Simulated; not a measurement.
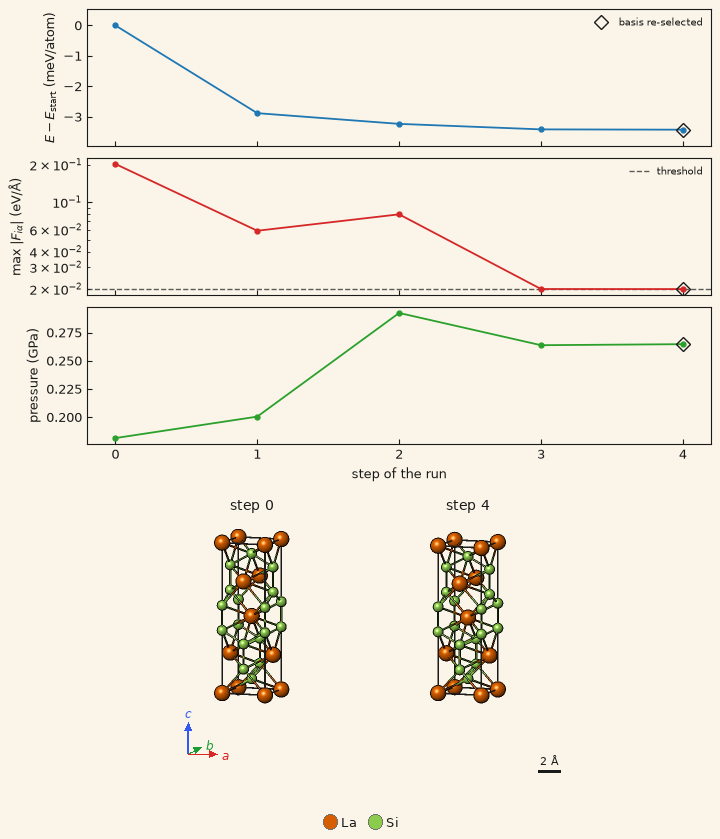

First and last geometry of a relaxation of solid LaSi2 (built on the ThSi2 type), with the history of the run. The picture is a ball-and-stick view of the conventional cell (2 times the calculation's cell), seen slightly off an axis. Lengths and directions refer to the drawn axes.

Level of theory: DFT PBE, spin-orbit coupling, plane waves, PAW. (plane-wave cutoff 420 eV; k-point mesh 10 × 10 × 10; occupations gaussian; smearing width 0.05 eV; spin-orbit; cell relaxed at fixed volume; force threshold 0.02 eV/Å; at most 40 steps)

What do the curves and the structures tell?

Answer. It converged. The energy falls by 3.4 meV per atom in 3 accepted moves (4 points after the start). Largest force component: 0.2 eV/Å at the start, 0.02 eV/Å at the end. Pressure: 0.18 GPa at the start and 0.26 GPa at the end. At 1 point the geometry stayed and the basis and grid were re-selected for the new cell (energy shift of less than 0.05 meV per atom at most each time). The largest moves relative to the cell, 0.023 Å, are those of Si atoms. La stays in place. The drawn cell changes at constant volume: a = b 4.281 → 4.325 Å (+1.0 %), c 14.191 → 13.903 Å (−2.0 %). Among the contacts that change: La–Si 3.190 → 3.153 Å, La–Si 3.250 → 3.278 Å, Si–Si 2.446 → 2.433 Å. The space group stays I4_1/amd (No. 141). The run took 120 s on 4 threads of Intel(R) Xeon(R) 6975P-C (Granite Rapids) (shared host), peak memory 1.6 GiB.
